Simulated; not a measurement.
# What other settings do to the phonons of (AlN)2(MgO)2 [0001] superlattice, started as wurtzite

Wanted: the effect of changed and faulty phonon settings on (AlN)2(MgO)2 [0001] superlattice, started as wurtzite.

Method: DFT PBE, scalar-relativistic, plane waves, PAW.

The structure was built from a prototype and need not be the compound's stable phase.

## 1. The structure

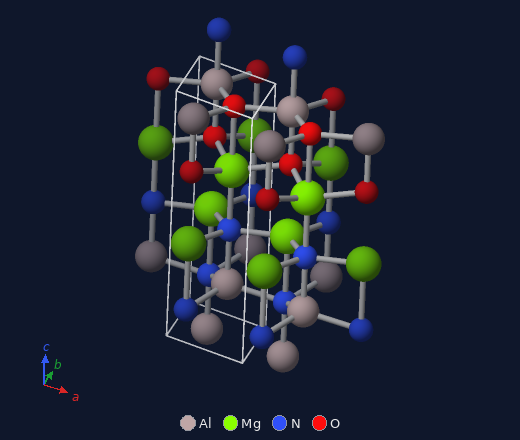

The starting structure, seen slightly off an axis (aluminium light grey, magnesium green, nitrogen blue, oxygen red). 2×1×1 cells are drawn. Some periodic images of atoms are drawn too.

## 2. Zone-centre response

The cell comes from relaxations at this level that are not shown. The zone centre is the only wavevector solved here; it holds the modes that light can see, as far as symmetry allows. The response to a homogeneous field gives the Born charges and the dielectric tensor, and its change with displacement the Raman tensors.

input.yaml

```yaml
crystal:
  lattice:
    - [3.4187131768, 0.0, 0.0]
    - [-1.7093565884, 2.9606924593, 0.0]
    - [0.0, 0.0, 8.6151362816]
  atoms:
    - { symbol: Al, position: [0.3333333333, 0.6666666667, -0.0284921094] }
    - { symbol: Al, position: [0.6666666667, 0.3333333333, 0.2399308671] }
    - { symbol: Mg, position: [0.3333333333, 0.6666666667, 0.4608632129] }
    - { symbol: Mg, position: [0.6666666667, 0.3333333333, 0.7038575132] }
    - { symbol: "N", position: [0.3333333333, 0.6666666667, 0.1922588282] }
    - { symbol: "N", position: [0.6666666667, 0.3333333333, 0.4614281509] }
    - { symbol: O, position: [0.3333333333, 0.6666666667, 0.7551547324] }
    - { symbol: O, position: [0.6666666667, 0.3333333333, 0.9649988047] }
kpoints:
  mp_grid: { grid: [9, 9, 4] }
hamiltonian:
  xc: pbe
scf:
  occupations: { method: fixed }
output:
  eigenvalues: true
phonons:
  method: dfpt
  dielectric: true
  rigid_motions: translations
  raman: true
```

Launch:

```sh
$ dft run input.yaml --threads 4 --pin off --max-ram 14336MiB --backend cpu --events-out ev --progress --plain --runs-dir out
```

Numbers of over 12 decimals in the logs are rounded to 6 here.

What it wrote:

```text
Engine: dft, aarch64-unknown-linux-gnu
Pseudopotentials: kind: paw
Pseudopotential: Al, paw, valence charge 3, recommended cutoff 420 eV (normal), Al.paw
Pseudopotential: Mg, paw, valence charge 10, recommended cutoff 420 eV (normal), Mg.paw
Pseudopotential: N, paw, valence charge 5, recommended cutoff 420 eV (normal), N.paw
Pseudopotential: O, paw, valence charge 6, recommended cutoff 420 eV (normal), O.paw
Functional definition: PBE
  parameter kappa = 0.804
  parameter beta = 0.066725
  exchange = pbe_x(kappa = kappa, mu = beta*pi^2/3)
  correlation = pbe_c(beta = beta)
Crystal: 8 atoms, lattice volume = 87.200 Å³
Basis set: ecut = 420 eV, 1709 PW (Γ), exchange–correlation on 48×48×120 points (8 copies of the dense FFT grid, shifted against one another)
Bands: 32, of which v1, the nominal top of the filled ones, is band 24 counted from 1 (23 counted from 0)
Symmetry: 6 space group operations
k-points: 95 of 324 (irreducible under 2 space group operations, time reversal used)
Non-local potential: Al, projectors of the file, l = 0: 2, l = 1: 2, l = 2: 1
Non-local potential: Mg, projectors of the file, l = 0: 3, l = 1: 2, l = 2: 1
Non-local potential: N, projectors of the file, l = 0: 2, l = 1: 2, l = 2: 1
Non-local potential: O, projectors of the file, l = 0: 2, l = 1: 2, l = 2: 1
PAW form: soft (Blöchl's): semilocal exchange-correlation on the pseudo side does not see the compensation charge
PAW one-centre angular grid: Al, 110 points (default); XC on 64 Gauss nodes
PAW one-centre angular grid: Mg, 110 points (default); XC on 64 Gauss nodes
PAW one-centre angular grid: N, 110 points (default); XC on 64 Gauss nodes
PAW one-centre angular grid: O, 110 points (default); XC on 64 Gauss nodes
Initial density: superposition of atomic densities (neutral atoms: chi_scale 0, normalization atom), corrected by the library's trained network
Initial wavefunctions: pseudopotential atomic-orbital guess
Functional: x = pbe(κ = 0.804, μ = 0.219515), c = pbe(β = 0.066725)
SCF iter   1: F=—  HF=-6834.742279 eV  |F-HF|=—  |Δ(HF+E_count)|=         —  Δρ=1.82e-3  dr2=5.98e-3  ethr=1.77e-3  ⟨swp⟩=4.9  Hψ=11587  notcnv=0  defer=570
preconditioner: auto → Resta (q_TF=auto, 2.470 Å⁻¹)  ε∞=3.7  [insulator: Δε(μ)=1.998 eV  Ē_g=13.682 eV  n_scr=24 (ndim 8)  ℏωp=22.5 eV  f_vac=0.001  ε∞_Penn≈3.7]
SCF iter   2: F=—  HF=-6834.740888 eV  |F-HF|=—  |Δ(HF+E_count)|=   1.39e-3  Δρ=9.92e-4  dr2=1.32e-3  ethr=1.24e-5  ⟨swp⟩=2.0  Hψ=5769  notcnv=0  defer=570
SCF iter   3: F=—  HF=-6834.740862 eV  |F-HF|=—  |Δ(HF+E_count)|=   2.55e-5  Δρ=4.74e-4  dr2=2.75e-4  ethr=2.75e-6  ⟨swp⟩=2.0  Hψ=4088  notcnv=0  defer=570
SCF iter   4: F=—  HF=-6834.740852 eV  |F-HF|=—  |Δ(HF+E_count)|=   1.04e-5  Δρ=1.63e-4  dr2=2.53e-5  ethr=5.72e-7  ⟨swp⟩=2.1  Hψ=4214  notcnv=0  defer=557
SCF iter   5: F=—  HF=-6834.740854 eV  |F-HF|=—  |Δ(HF+E_count)|=   2.62e-6  Δρ=7.82e-5  dr2=5.34e-6  ethr=5.28e-8  ⟨swp⟩=2.0  Hψ=4071  notcnv=0  defer=296
SCF iter   6: F=—  HF=-6834.740855 eV  |F-HF|=—  |Δ(HF+E_count)|=   2.91e-7  Δρ=2.09e-5  dr2=3.22e-7  ethr=1.11e-8  ⟨swp⟩=2.0  Hψ=4253  notcnv=0  defer=265
SCF iter   7: F=—  HF=-6834.740856 eV  |F-HF|=—  |Δ(HF+E_count)|=   9.33e-7  Δρ=1.02e-5  dr2=9.37e-8  ethr=6.72e-10  ⟨swp⟩=2.0  Hψ=4959  notcnv=0  defer=264
SCF iter   8: F=—  HF=-6834.740856 eV  |F-HF|=—  |Δ(HF+E_count)|=   3.71e-8  Δρ=3.21e-6  dr2=6.01e-9  ethr=1.95e-10  ⟨swp⟩=2.0  Hψ=4205  notcnv=0  defer=264
SCF iter   9: F=—  HF=-6834.740856 eV  |F-HF|=—  |Δ(HF+E_count)|=   2.50e-9  Δρ=1.32e-6  dr2=1.28e-9  ethr=1.25e-11  ⟨swp⟩=2.0  Hψ=4306  notcnv=0  defer=264
SCF iter  10: F=-6834.740856 eV  HF=-6834.740856 eV  |F-HF|=5.91e-11  |Δ(HF+E_count)|=  4.12e-10  Δρ=3.39e-7  dr2=7.66e-11  ethr=1.00e-12  ⟨swp⟩=12.4  Hψ=21818  notcnv=0
SCF 1 converged in 10 iterations: F = -6834.740856 eV  dr2 = 7.66e-11
  greatest PAW one-centre occupation: 1.000 electrons in one spin orbital (limit 2), on the Mg atom at site 2 (counted from 0), in its partial waves of l = 1
NSCF: frozen V_eff on 4 k-points
DFPT response loops at Γ: preconditioner auto → Resta (q_TF=auto, 2.470 Å⁻¹)  ε∞=5.6 (no band partly filled); β = 1.00, the filter's whole step (`scf.mixing.beta` (0.50) is not read by the response loops at its default; to damp them type it under 1.00, their step now; it binds the ground state too); Broyden in place of MSR1
── the response to a field inside a basis, on 10×10×4 k-points: an SCF that follows is theirs, and a resumed run solves both again ──
Bands: 25, of which v1, the nominal top of the filled ones, is band 24 counted from 1 (23 counted from 0)
k-points: 110
Initial density: handed on by an earlier stage of this run
Initial wavefunctions: pseudopotential atomic-orbital guess (no wavefunctions were taken with the density)
Eigensolver: Dense (110 Hₖ)
SCF iter   1: F=—  HF=-6834.708333 eV  |F-HF|=—  |Δ(HF+E_count)|=         —  Δρ=3.46e-4  dr2=2.39e-5  ethr=1.00e-1
preconditioner: auto → Resta (q_TF=auto, 2.470 Å⁻¹)  ε∞=5.4  [insulator: Δε(μ)=2.045 eV  Ē_g=10.752 eV  n_scr=24 (ndim 8)  ℏωp=22.5 eV  f_vac=0.001  ε∞_Penn≈5.4]
SCF iter   2: F=—  HF=-6834.708341 eV  |F-HF|=—  |Δ(HF+E_count)|=   7.48e-6  Δρ=1.53e-4  dr2=6.08e-6  ethr=4.98e-8
SCF iter   3: F=—  HF=-6834.708344 eV  |F-HF|=—  |Δ(HF+E_count)|=   3.69e-6  Δρ=6.32e-5  dr2=9.84e-7  ethr=1.27e-8
SCF iter   4: F=—  HF=-6834.708345 eV  |F-HF|=—  |Δ(HF+E_count)|=   6.33e-7  Δρ=8.70e-6  dr2=5.84e-8  ethr=2.05e-9
SCF iter   5: F=—  HF=-6834.708345 eV  |F-HF|=—  |Δ(HF+E_count)|=   7.17e-9  Δρ=3.14e-6  dr2=6.39e-9  ethr=1.22e-10
SCF iter   6: F=—  HF=-6834.708345 eV  |F-HF|=—  |Δ(HF+E_count)|=   3.56e-9  Δρ=1.13e-6  dr2=9.67e-10  ethr=1.33e-11
SCF iter   7: F=—  HF=-6834.708345 eV  |F-HF|=—  |Δ(HF+E_count)|=  1.73e-10  Δρ=4.59e-7  dr2=1.75e-10  ethr=2.02e-12
SCF iter   8: F=-6834.708345 eV  HF=-6834.708345 eV  |F-HF|=7.28e-12  |Δ(HF+E_count)|=  4.91e-11  Δρ=9.87e-8  dr2=1.23e-11  ethr=1.00e-12
SCF 1 converged in 8 iterations: F = -6834.708345 eV  dr2 = 1.23e-11
DFPT response loops at Γ: preconditioner auto → Resta (q_TF=auto, 2.470 Å⁻¹)  ε∞=5.4 (no band partly filled); β = 1.00, the filter's whole step (`scf.mixing.beta` (0.50) is not read by the response loops at its default; to damp them type it under 1.00, their step now; it binds the ground state too); Broyden in place of MSR1
DFPT response loops at Γ: mixed as the last ones told, above
SCF converged after 10 iterations
Free energy (F): -6834.740856 eV
Harris-Foulkes:  -6834.740856 eV  (|F-HF|=5.91e-11)
Internal energy: -6834.740856 eV  (E = F + TS)
E sigma→0 (E₀):  -6834.740856 eV
Fermi energy:    7.662155 eV
--- Per-component energies (eV) ---
[...]
k-point 2: bands = [... 20 lower, 5.9456, 5.9456, 7.6622, 7.6622, 10.4048, 11.4357, 12.9033, 14.8955, ... 4 higher]
  k-point 94: bands = [... 20 lower, 5.2515, 6.2636, 6.5255, 7.1245, 12.3701, 13.3327, 13.8118, 14.9431, ... 4 higher]
--- Phonons (Γ-DFPT): 16 representative perturbations + reference, on 95 of 324 k-points (Σ response iterations 49) ---
  k mesh reduced under 2 symmetry operations, with k and −k counted as one. Each operation leaves every solved perturbation unchanged. A smaller set is not considered because the run solves the response to a homogeneous field
  ASR residual: 1.832e-3 → 0.000e0 eV/Å²; symmetrization residual: 2.053e-4 eV/Å²
  ASR residual per site (eV/Å²): 1.83e-3 1.65e-3 9.53e-4 1.63e-3 5.49e-4 1.56e-4 8.11e-4 8.66e-4
  Γ frequencies (cm⁻¹): 0.00 0.00 0.00 172.99 202.42 202.42 237.52 237.52 301.20 301.20 363.12 377.01 415.14 415.14 493.02 493.02 506.52 506.52 522.62 568.67 677.19 677.19 719.08 749.64
  ε∞ (high-frequency dielectric tensor):
        4.026018     0.000000    -0.000000
        0.000000     4.026018     0.000000
       -0.000000     0.000000     4.133274
  ε⁰ (static dielectric tensor: ions relaxed, cell fixed):
        9.056178     0.000000    -0.000000
        0.000000     9.056178    -0.000000
       -0.000000    -0.000000    21.701563
  ε⁰ − ε∞ (ionic part):
        5.030161     0.000000    -0.000000
        0.000000     5.030161    -0.000000
       -0.000000    -0.000000    17.568290
  softest optical mode at Γ: 172.99 cm⁻¹; the repairs (sum rule, projections) moved no ω² at Γ by more than (10.68 cm⁻¹)²
  Born effective charges Z* (e; rows j = field, columns β = displacement):
    site 0:
         2.68061    0.00000    0.00000
         0.00000    2.68061    0.00000
         0.00000   -0.00000    3.15592
    site 1:
         2.55312    0.00000   -0.00000
         0.00000    2.55312    0.00000
        -0.00000    0.00000    2.55422
    site 2:
         1.62551    0.00000    0.00000
         0.00000    1.62551   -0.00000
        -0.00000    0.00000    1.69315
    site 3:
         1.75744    0.00000    0.00000
         0.00000    1.75744   -0.00000
         0.00000   -0.00000    2.50226
    site 4:
        -2.53745   -0.00000    0.00000
        -0.00000   -2.53745   -0.00000
        -0.00000    0.00000   -2.28084
    site 5:
        -2.16025   -0.00000   -0.00000
        -0.00000   -2.16025   -0.00000
         0.00000   -0.00000   -2.47800
    site 6:
        -1.74268   -0.00000    0.00000
        -0.00000   -1.74268    0.00000
        -0.00000   -0.00000   -2.83992
    site 7:
        -2.17631   -0.00000    0.00000
        -0.00000   -2.17631    0.00000
         0.00000   -0.00000   -2.30680
  Z* charge neutrality: 5.388e-3 e pre-enforcement
  solved inside a basis spanned on kpoints, on 10×10×4 k-points transformed towards the longest dipole: ε∞ is read to err by 1.5e-2, Z* by 1.8e-2 e (field_mesh: kpoints solves on kpoints); Z* is corrected for what the basis lacks
  Raman tensors (in the event stream and the table raman_tensors.tsv): an entry may err by 1.4e-1 Å², one of the second-order susceptibility by 8.9e-2 pm/V (basis, points and sum rule); their sum over the sites missed zero by 6.718e-4 Å² ahead of its enforcement
  optical modes at Γ without the LO–TO term, one row a degenerate level:
      ω (cm⁻¹)  modes    IR ((D/Å)²/amu)  static Raman (Å⁴/amu)  depolarisation
        172.99      1            16.9447                 0.9934           0.004
        202.42      2             0.0684                 0.6504           0.750
        237.52      2             0.1254                 0.7145           0.750
        301.20      2             0.1830                 0.1678           0.750
        363.12      1             2.6145                 0.6405           0.741
        377.01      1             0.1428                25.1177           0.030
        415.14      2            41.4535                 1.0648           0.750
        493.02      2             1.3252                 7.4838           0.750
        506.52      2            29.1433                20.9881           0.750
        522.62      1            20.3870                 5.2508           0.019
        568.67      1            14.6149                37.8451           0.080
        677.19      2            21.0179                16.6692           0.750
        719.08      1             4.1309               119.5445           0.043
        749.64      1             1.9103                76.4731           0.011
  optical modes at Γ + LO–TO along q̂ = [1.0000, 0.0000, 0.0000]:
      ω (cm⁻¹)  modes    IR ((D/Å)²/amu)  static Raman (Å⁴/amu)  depolarisation
        172.99      1            16.9447                 0.9934           0.004
        202.42      1             0.0342                 0.3252           0.750
        202.62      1             0.0051                 0.3752           0.750
        237.52      1             0.0627                 0.3572           0.750
        237.81      1             0.0085                 0.3043           0.750
        301.20      1             0.0915                 0.0839           0.750
        301.48      1             0.0086                 0.1251           0.750
        363.12      1             2.6145                 0.6405           0.741
        377.01      1             0.1428                25.1177           0.030
        415.14      1            20.7267                 0.5324           0.750
        458.85      1             1.2375                 5.3165           0.750
        493.02      1             0.6626                 3.7419           0.750
        493.66      1             0.0153                 2.5282           0.750
        506.52      1            14.5717                10.4941           0.750
        522.62      1            20.3870                 5.2508           0.019
        568.67      1            14.6149                37.8451           0.080
        596.36      1             8.6081                11.7875           0.750
        677.19      1            10.5089                 8.3346           0.750
        719.08      1             4.1309               119.5445           0.043
        749.64      1             1.9103                76.4731           0.011
        777.01      1            36.7752                 5.3938           0.750
  optical modes at Γ + LO–TO along q̂ = [0.0000, 1.0000, 0.0000]:
      ω (cm⁻¹)  modes    IR ((D/Å)²/amu)  static Raman (Å⁴/amu)  depolarisation
        172.99      1            16.9447                 0.9934           0.004
        202.42      1             0.0342                 0.3252           0.750
        202.62      1             0.0051                 0.3752           0.750
        237.52      1             0.0627                 0.3572           0.750
        237.81      1             0.0085                 0.3043           0.750
[...]
optical modes at Γ + LO–TO along q̂ = [0.0000, 0.0000, 1.0000]:
      ω (cm⁻¹)  modes    IR ((D/Å)²/amu)  static Raman (Å⁴/amu)  depolarisation
[...]
270.96      1             2.7127                 0.8068           0.044
        301.20      2             0.1830                 0.1678           0.750
        374.00      1             0.3991                 9.0296           0.001
        379.86      1             0.5647                16.7223           0.069
        415.14      2            41.4535                 1.0648           0.750
        493.02      2             1.3252                 7.4838           0.750
        506.52      2            29.1433                20.9881           0.750
        548.01      1             0.5145                28.6314           0.024
        677.19      2            21.0179                16.6692           0.750
        679.18      1             9.5939               113.9542           0.080
        740.56      1             1.8714                 2.5557           0.001
        819.34      1            45.0890               123.1615           0.001
```

Wall time 11 min (4 threads of Arm Neoverse V1, shared host); peak memory 2.4 GiB; 41 min of CPU time.

In the SCF lines HF is the Harris–Foulkes energy and dr2 the Hartree energy of the density residual, in eV; the loop may stop once dr2 is under the threshold and the program's other checks hold. Hψ counts applications of the Hamiltonian.

Numbers from this step:

| Item | Value |
| --- | --- |
| gap on the k-mesh | 1.928 eV |
| volume per atom | 10.90 Å³ |
| sum-rule residual before enforcement | 0.001832 eV/Å² |
| miss of the charge sum rule | 0.005388 e |
| estimated error of the dielectric tensor | 0.01497 |
| estimated error of the Born charges | 0.01768 e |
| point group | 3m |
| highest optical mode at the zone centre (no LO-TO term) | 749.6 cm⁻¹ |
| lowest optical zone-centre mode | 173.0 cm⁻¹ |
| mean high-frequency dielectric constant | 4.062 |
| largest Born charge (third of the trace) | 2.839 e |
| mean static dielectric constant | 13.27 |
| top of the zone-centre spectrum with the field | 819.3 cm⁻¹ |

Without the LO-TO term. Patterns of degenerate modes are one choice out of their space. The modes at Γ (shares of kinetic energy by element, %):

```csv
mode,frequency (cm⁻¹),symmetry,Al %,Mg %,N %,O %
1,0.0,acoustic,33,30,17,20
2,0.0,acoustic,33,30,17,20
3,0.0,acoustic,33,30,17,20
4,173.0,A1,14,42,3,41
5,202.4,E,31,38,15,17
6,202.4,E,31,38,15,17
7,237.5,E,36,40,11,14
8,237.5,E,36,40,11,14
9,301.2,E,52,29,17,2
10,301.2,E,52,29,17,2
11,363.1,A1,3,82,5,10
12,377.0,A1,54,32,7,7
13,415.1,E,24,5,1,71
14,415.1,E,24,5,1,71
15,493.0,E,12,17,32,39
16,493.0,E,12,17,32,39
17,506.5,E,12,10,41,38
18,506.5,E,12,10,41,38
19,522.6,A1,50,0,27,23
20,568.7,A1,3,9,9,78
21,677.2,E,0,33,67,0
22,677.2,E,0,33,67,0
23,719.1,A1,22,2,58,19
24,749.6,A1,21,3,75,2
```

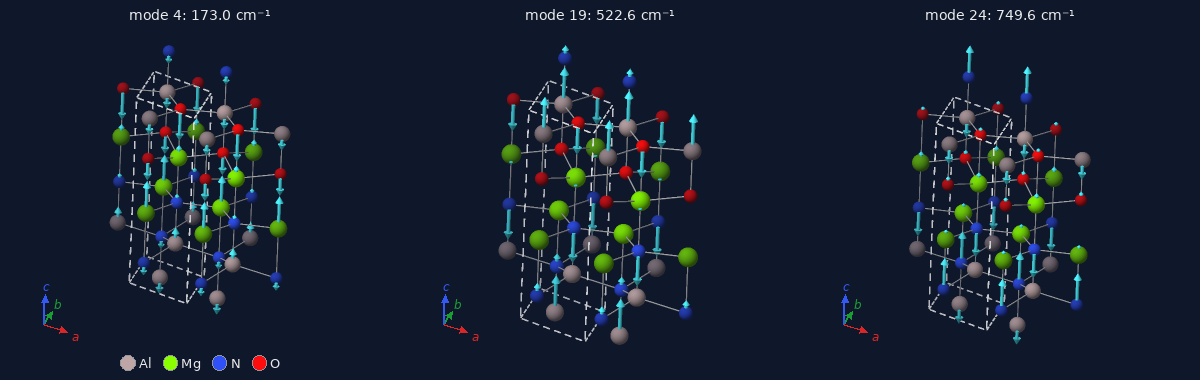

Displacement patterns of modes 4, 19 and 24 at Γ; arrows are exaggerated. 2×1×1 cells are drawn. Some periodic images of atoms are drawn too.

Before it was imposed, the acoustic sum rule was missed by 0.0018 eV/Å² and the charge sum rule by 0.0054 e. Small misses are needed for a sound result but don't prove that mesh and cutoff are converged. The lowest optical mode is real, 173 cm⁻¹.

## 3. Test: finite displacements in the unit cell alone

The change under test: finite displacements in the unit cell alone. Against the base run the input also has no field response, no Raman tensors and a cap on SCF iterations.

Edit input.yaml of step 2 so:

```diff
@@ -20,2 +20,3 @@
   occupations: { method: fixed }
+  max_iter: 50
 output:
@@ -23,5 +24,2 @@
 phonons:
-  method: dfpt
-  dielectric: true
-  rigid_motions: translations
-  raman: true
+  method: fd
```

What it wrote:

```text
Error: invalid value for `phonons.supercell`: required by the finite-displacement method on a deck with neither qmesh nor qpoints — the diagonal repeat sets the real-space truncation of the force constants; set supercell: [n1, n2, n3], or qmesh: [n1, n2, n3] to solve the wavevectors of that mesh each in its own smallest supercell, or method: dfpt for the supercell-free response
```

Elapsed: 0.04 s, on 4 threads; peak memory 0.031 GiB.

The program refused the input before any cycle.

The program's message: “Error: invalid value for `phonons.supercell`: required by the finite-displacement method on a deck with neither qmesh nor qpoints — the diagonal repeat sets the real-space truncation of the force cons …”

The fault put into the input: finite displacements without a supercell.

(Part 1 of 2 ends here.)

[Logs are printed without paths, hosts, clocks, repeated set-up lines and the standing remarks that a program may print on its own settings, such as how far it seeks lower states.]

[Hosts, paths, dates, database ids (printed as entryN), source tags and the programs' standing remarks are cut or masked in the printed files.]
